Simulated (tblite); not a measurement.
# C2H4Al2O4: geometry relaxation (part 1 of 2)

System: C2H4Al2O4, SMILES C#[C][Al]([OH])[O][Al]([OH])[OH].
Method: GFN2-xTB geometry optimisation, gas phase (tblite 0.8.0).

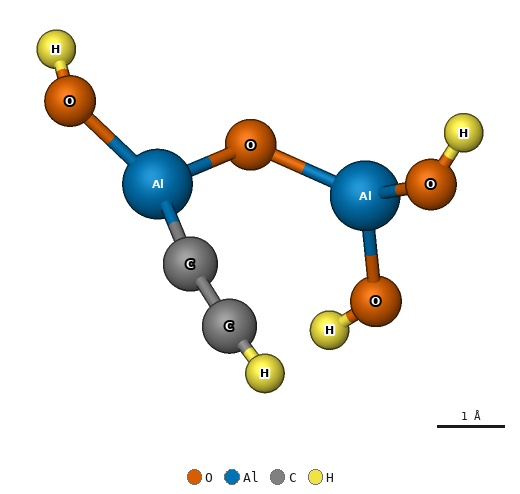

*The starting structure (ball-and-stick view, seen at a tilt). Sticks mark near contacts.*

Bond lengths as drawn: Al–C 1.93 Å, Al–O 1.85 to 1.89 Å, C–C 1.45 Å, C–H 1.06 Å and H–O 0.96 to 0.98 Å.

Results in brief

| quantity | value |
| --- | --- |
| outcome | converged |
| total energy | −679.0798 eV |
| hardware | 1 CPU thread, shared host |
| wall time | 1.5 s |
| peak memory | 0.17 GiB |

Input file
```
{"job": {"kind": "relax", "xc": "GFN2-xTB", "basis": "xTB"}, "charge": 0, "multiplicity": 1}
O     -1.353326    -1.295527     1.562948
Al    -0.932631     0.045943     0.357436
O     -1.484217    -0.204926    -1.429347
O      0.758919     0.865872     0.584198
Al     2.388366     0.098369     0.055574
O      3.786274     1.284802    -0.280710
C      2.252564    -1.429304    -1.123745
C      1.906230    -2.587386    -1.932663
H     -0.807047    -1.573709     2.300166
H     -1.888087     0.476097    -1.967351
H      3.861170     2.181820     0.101102
H      1.521997    -3.437639    -2.433466
```

The first line tells a small driver script what to run in tblite; the rest is the geometry in Å.

Command:
```bash
OMP_NUM_THREADS=1 python <driver script> task.json out
```

Output
```
step      E/eV     max force
  0    -674.19831   12.316
  1    -676.23352    9.297
  2    -677.05555    2.555
  3    -677.92261    5.010
  4    -678.51756    2.610
  5    -678.69534    1.415
  6    -678.75020    0.818
  7    -678.77982    0.578
  8    -678.79482    0.442
  9    -678.80399    0.169
 10    -678.80664    0.199
 11    -678.81390    0.287
 12    -678.82431    0.368
 13    -678.83536    0.317
 14    -678.84362    0.261
 15    -678.84937    0.286
 16    -678.85351    0.282
 17    -678.85956    0.247
 18    -678.86677    0.252
 19    -678.87181    0.178
 20    -678.87330    0.272
 21    -678.87583    0.109
 22    -678.87742    0.104
 23    -678.88265    0.133
 24    -678.88641    0.149
 25    -678.88911    0.162
 26    -678.89077    0.134
 27    -678.89363    0.154
 28    -678.89635    0.202
 29    -678.89960    0.161
 30    -678.90102    0.090
 31    -678.90209    0.163
 32    -678.90376    0.219
 33    -678.90608    0.212
 34    -678.90809    0.138
 35    -678.90900    0.059
 36    -678.90949    0.089
 37    -678.91038    0.119
 38    -678.91133    0.118
 39    -678.91255    0.094
 40    -678.91352    0.087
 41    -678.91441    0.095
 42    -678.91575    0.116
 43    -678.91839    0.176
 44    -678.92295    0.176
 45    -678.93013    0.361
 46    -678.93637    0.326
 47    -678.94574    0.554
 48    -678.95028    0.231
 49    -678.95288    0.216
 50    -678.95337    0.612
 51    -678.95765    0.237
 52    -678.96279    0.306
 53    -678.97240    0.685
 54    -678.98450    0.586
 55    -678.99141    0.394
 56    -678.99251    0.858
 57    -679.00263    0.421
 58    -679.00781    0.257
 59    -679.01493    0.312
 60    -679.02350    0.552
 61    -679.03071    0.317
 62    -679.04089    0.494
 63    -679.04703    0.227
 64    -679.05001    0.197
 65    -679.05249    0.299
 66    -679.05526    0.164
 67    -679.05730    0.244
 68    -679.05869    0.225
 69    -679.05961    0.131
 70    -679.06119    0.140
 71    -679.06419    0.111
 72    -679.06670    0.121
 73    -679.06897    0.139
 74    -679.07094    0.159
 75    -679.07222    0.169
 76    -679.07300    0.124
 77    -679.07371    0.090
 78    -679.07427    0.052
 79    -679.07455    0.068
 80    -679.07476    0.063
 81    -679.07500    0.046
 82    -679.07531    0.045
 83    -679.07557    0.034
 84    -679.07576    0.040
 85    -679.07589    0.038
 86    -679.07602    0.035
 87    -679.07618    0.035
 88    -679.07636    0.031
 89    -679.07652    0.027
 90    -679.07664    0.033
 91    -679.07671    0.029
 92    -679.07679    0.022
 93    -679.07688    0.024
 94    -679.07699    0.026
 95    -679.07713    0.047
 96    -679.07731    0.040
 97    -679.07754    0.054
 98    -679.07777    0.045
 99    -679.07796    0.052
100    -679.07812    0.053
101    -679.07826    0.050
102    -679.07847    0.065
103    -679.07867    0.056
104    -679.07887    0.050
105    -679.07905    0.051
106    -679.07926    0.044
107    -679.07945    0.033
108    -679.07955    0.027
109    -679.07959    0.020
110    -679.07961    0.016
111    -679.07963    0.015
112    -679.07965    0.014
113    -679.07967    0.014
114    -679.07969    0.014
115    -679.07971    0.012
116    -679.07974    0.012
117    -679.07976    0.012
118    -679.07977    0.010
119    -679.07978    0.007
```

Trajectory as extended XYZ (Å, eV, eV/Å), 25 frames, from step=0 to step=119
```
12
Properties=species:S:1:pos:R:3:forces:R:3 step=0 energy=-674.19831
O    -1.3533   -1.2955    1.5629    0.5020   2.1230  -1.4390
Al   -0.9326    0.0459    0.3574    1.8390  -2.1840  -1.0560
O    -1.4842   -0.2049   -1.4293    0.4030   0.9580   2.9650
O     0.7589    0.8659    0.5842   -0.1810  -2.3230  -0.6370
Al    2.3884    0.0984    0.0556   -0.4780   3.3760  -1.2870
O     3.7863    1.2848   -0.2807   -2.0230  -0.9530   1.4830
C     2.2526   -1.4293   -1.1237   -2.9350 -10.0600  -6.4390
C     1.9062   -2.5874   -1.9327    2.7160   9.7240   7.0540
H    -0.8070   -1.5737    2.3002   -0.2110   0.2020  -0.2710
H    -1.8881    0.4761   -1.9674    0.1480  -0.1860   0.0520
H     3.8612    2.1818    0.1011   -0.0400  -0.9970  -0.4570
H     1.5220   -3.4376   -2.4335    0.2600   0.3190   0.0320
12
Properties=species:S:1:pos:R:3:forces:R:3 step=5 energy=-678.69534
O    -1.2681   -1.1148    1.4712   -0.3210  -0.1770   0.0490
Al   -0.7156   -0.1568    0.2588    0.2290  -0.0680  -0.1150
O    -1.4802   -0.0567   -1.1806   -0.0780  -0.0470   0.3060
O     0.7584    0.6163    0.4932    0.1940   0.1810  -0.0060
Al    2.2562    0.2619   -0.1413    0.1320  -1.0820  -0.7370
O     3.6036    1.2126   -0.1421   -0.3040  -0.2090   0.0350
C     2.1971   -1.5230   -1.1388    0.0510   1.2360   0.6870
C     1.8938   -2.4730   -1.8140   -0.2070  -0.1340  -0.0640
H    -0.8678   -1.5265    2.2182    0.0280  -0.1050   0.2730
H    -1.8386    0.4048   -1.9106   -0.1750   0.1730  -0.4550
H     3.8689    2.0939    0.0585    0.3020   0.3000   0.0530
H     1.6025   -3.3142   -2.3784    0.1480  -0.0680  -0.0260
12
Properties=species:S:1:pos:R:3:forces:R:3 step=10 energy=-678.80664
O    -1.2853   -1.1277    1.4740    0.0270  -0.0670  -0.0720
Al   -0.6834   -0.1813    0.2527   -0.0310   0.0160   0.0420
O    -1.5076   -0.0308   -1.1577   -0.1070   0.1070   0.0420
O     0.7908    0.6101    0.4774   -0.0800  -0.0790  -0.0620
Al    2.2646    0.2156   -0.2006   -0.0280   0.0580   0.0750
O     3.5617    1.2142   -0.1257    0.0330   0.0270  -0.0450
C     2.1828   -1.4865   -1.1272    0.0440   0.0850  -0.0160
C     1.8785   -2.4474   -1.7908   -0.0550   0.0220   0.0060
H    -0.8792   -1.5270    2.2318   -0.0730   0.0080   0.0640
H    -1.8399    0.3989   -1.9314    0.0410  -0.0760   0.0080
H     3.8940    2.0807    0.0536    0.1880   0.0630   0.0190
H     1.6331   -3.2946   -2.3621    0.0410  -0.1640  -0.0610
12
Properties=species:S:1:pos:R:3:forces:R:3 step=15 energy=-678.84937
O    -1.2800   -1.1958    1.4493   -0.0270  -0.0030   0.0150
Al   -0.7091   -0.1946    0.2611   -0.0560   0.0030  -0.0240
O    -1.5949    0.0471   -1.0959   -0.0870  -0.0300   0.0490
O     0.7771    0.5725    0.4391    0.0420   0.0160   0.0870
Al    2.2797    0.2369   -0.2019   -0.0420   0.0850  -0.1230
O     3.5539    1.2679   -0.1337    0.0170   0.0200   0.0480
C     2.1868   -1.4558   -1.1668   -0.0200  -0.0680  -0.0730
C     1.8383   -2.4361   -1.7840    0.2810   0.0480   0.0200
H    -0.9442   -1.5181    2.2749   -0.0370  -0.0210   0.0070
H    -1.8226    0.3549   -1.9578   -0.0070   0.0080  -0.0340
H     4.0285    2.0673    0.0530    0.0380  -0.1200  -0.0410
H     1.6968   -3.3219   -2.3433   -0.1040   0.0620   0.0680
12
Properties=species:S:1:pos:R:3:forces:R:3 step=20 energy=-678.87330
O    -1.2834   -1.2341    1.4372   -0.0260   0.0540   0.0480
Al   -0.7375   -0.2012    0.2621   -0.0290   0.0440   0.0400
O    -1.6923    0.0947   -1.0484    0.0340  -0.0360  -0.1580
O     0.7671    0.5453    0.4416   -0.0530   0.0130  -0.1070
Al    2.2674    0.2842   -0.2473   -0.0280  -0.0860   0.0900
O     3.5501    1.2950   -0.1234    0.0970   0.1480   0.0080
C     2.2001   -1.4203   -1.2001    0.0710   0.0590  -0.0800
C     1.9127   -2.4350   -1.7890   -0.0020   0.0380   0.0050
H    -1.0051   -1.5194    2.2987   -0.0270  -0.0090  -0.0960
H    -1.8064    0.3200   -1.9646    0.0160  -0.0260   0.2710
H     4.1397    2.0231    0.0379   -0.1050  -0.2170  -0.0590
H     1.6978   -3.3279   -2.3104    0.0530   0.0180   0.0390
12
Properties=species:S:1:pos:R:3:forces:R:3 step=25 energy=-678.88911
O    -1.3118   -1.2226    1.4425   -0.0410   0.0640   0.0580
Al   -0.7618   -0.1824    0.2822   -0.0240  -0.0480  -0.0400
O    -1.7175    0.0710   -1.0304   -0.0550  -0.0250  -0.0390
O     0.7482    0.5508    0.4094    0.0200   0.0070   0.0460
Al    2.2635    0.2787   -0.2350   -0.0030   0.0870  -0.0970
O     3.5355    1.2983   -0.1282    0.1250   0.0770   0.0670
C     2.2386   -1.3815   -1.2444    0.0110  -0.1340  -0.0330
C     1.9519   -2.4196   -1.7916   -0.0490   0.0510   0.0290
H    -1.0317   -1.5357    2.2908   -0.0080  -0.0480   0.0320
H    -1.8072    0.3209   -1.9376   -0.0210   0.0390   0.0140
H     4.1867    1.9708    0.0186   -0.0550  -0.0950  -0.0320
H     1.7158   -3.3243   -2.2822    0.0990   0.0250  -0.0060
12
Properties=species:S:1:pos:R:3:forces:R:3 step=30 energy=-678.90102
O    -1.3525   -1.1950    1.4694    0.0200   0.0410   0.0450
Al   -0.7900   -0.1891    0.2863   -0.0100   0.0170   0.0330
O    -1.7876    0.0597   -1.0020    0.0130  -0.0400   0.0070
O     0.7323    0.5364    0.3786   -0.0230  -0.0460  -0.0560
Al    2.2547    0.3138   -0.2745    0.0030  -0.0200   0.0110
O     3.5351    1.3125   -0.1078   -0.0160  -0.0300  -0.0090
C     2.2873   -1.3451   -1.2902   -0.0640   0.0390   0.0510
C     1.9734   -2.3983   -1.7889    0.0520  -0.0490  -0.0340
H    -1.0834   -1.5671    2.2974   -0.0150  -0.0130   0.0120
H    -1.8120    0.3252   -1.9086   -0.0390   0.0600  -0.0420
H     4.2697    1.8962   -0.0112    0.0560   0.0630   0.0190
H     1.7832   -3.3248   -2.2545    0.0240  -0.0210  -0.0360
12
Properties=species:S:1:pos:R:3:forces:R:3 step=35 energy=-678.90900
O    -1.3649   -1.1430    1.5124    0.0010   0.0120  -0.0100
Al   -0.8049   -0.1816    0.2930    0.0140  -0.0190  -0.0230
O    -1.7780    0.0113   -1.0249   -0.0310   0.0280   0.0330
O     0.7229    0.5332    0.3598    0.0110   0.0080  -0.0320
Al    2.2534    0.3132   -0.2760    0.0230  -0.0150   0.0270
O     3.5466    1.2988   -0.1026    0.0060   0.0260  -0.0170
C     2.2777   -1.3518   -1.2816   -0.0270  -0.0280  -0.0040
C     1.9943   -2.4053   -1.7983    0.0440   0.0050  -0.0050
H    -1.0832   -1.5911    2.2969   -0.0180   0.0190   0.0300
H    -1.8375    0.3695   -1.8986   -0.0090   0.0050   0.0130
H     4.2714    1.9003   -0.0126   -0.0470  -0.0330   0.0130
H     1.8125   -3.3291   -2.2733    0.0330  -0.0070  -0.0240
12
Properties=species:S:1:pos:R:3:forces:R:3 step=40 energy=-678.91352
O    -1.3715   -1.1238    1.5307    0.0260  -0.0310   0.0180
Al   -0.8173   -0.1897    0.2895   -0.0130   0.0510   0.0300
O    -1.8254    0.0231   -1.0013   -0.0090   0.0100  -0.0080
O     0.7147    0.5183    0.3193   -0.0040   0.0210   0.0280
Al    2.2606    0.3165   -0.2811   -0.0360  -0.0170  -0.0450
O     3.5462    1.3118   -0.1048   -0.0250  -0.0420   0.0030
C     2.2712   -1.3450   -1.2922    0.0840  -0.0210   0.0030
C     2.0361   -2.4089   -1.8097   -0.0020  -0.0370  -0.0210
H    -1.1242   -1.5915    2.3164   -0.0240   0.0540  -0.0260
H    -1.8518    0.3799   -1.8782   -0.0160   0.0000   0.0320
H     4.3030    1.8703   -0.0123   -0.0200   0.0160   0.0140
H     1.8685   -3.3366   -2.2821    0.0380  -0.0040  -0.0280
12
Properties=species:S:1:pos:R:3:forces:R:3 step=45 energy=-678.93013
O    -1.3890   -0.9719    1.6388    0.0110   0.0490  -0.1220
Al   -0.8885   -0.1468    0.3150   -0.0340   0.0620  -0.0440
O    -1.9934    0.0064   -0.9162    0.0720  -0.0120   0.2730
O     0.6627    0.5076    0.1702   -0.0150  -0.0640   0.0280
Al    2.2382    0.2855   -0.3486    0.0040  -0.0330  -0.0340
O     3.5181    1.2777   -0.1103   -0.2900  -0.2120  -0.0300
C     2.3723   -1.3869   -1.3329   -0.0130  -0.1990  -0.0890
C     2.2530   -2.4537   -1.8871    0.0310   0.1650   0.0510
H    -1.3022   -1.5516    2.3739    0.0220  -0.0820   0.2020
H    -1.9693    0.4918   -1.7237   -0.0520   0.1060  -0.2970
H     4.3248    1.7433    0.0081    0.2250   0.2090   0.0520
H     2.1836   -3.3769   -2.3931    0.0380   0.0110   0.0110
12
Properties=species:S:1:pos:R:3:forces:R:3 step=50 energy=-678.95337
O    -1.3224   -0.9550    1.6511   -0.0070  -0.0570   0.1440
Al   -0.8994   -0.1117    0.3189   -0.0650   0.0310  -0.0070
O    -2.0668    0.0967   -0.8445    0.0840   0.1390  -0.1130
O     0.6613    0.4925    0.1108   -0.1090  -0.0910   0.0110
Al    2.2329    0.2138   -0.3789    0.0800  -0.0160  -0.0250
O     3.4788    1.2479   -0.1347    0.0720  -0.0620   0.0460
C     2.3950   -1.4875   -1.3140    0.0470   0.5490   0.2660
C     2.3542   -2.5074   -1.9470    0.0300  -0.4000  -0.2760
H    -1.3932   -1.4529    2.4503    0.0190   0.0400  -0.0450
H    -2.0411    0.5367   -1.6864   -0.0680  -0.0570   0.0550
H     4.2522    1.7534    0.0704   -0.0820   0.0080  -0.0450
H     2.3586   -3.4020   -2.5019    0.0000  -0.0840  -0.0120
```

Hardware: one thread of Arm Neoverse V2. The machine was shared with other jobs.
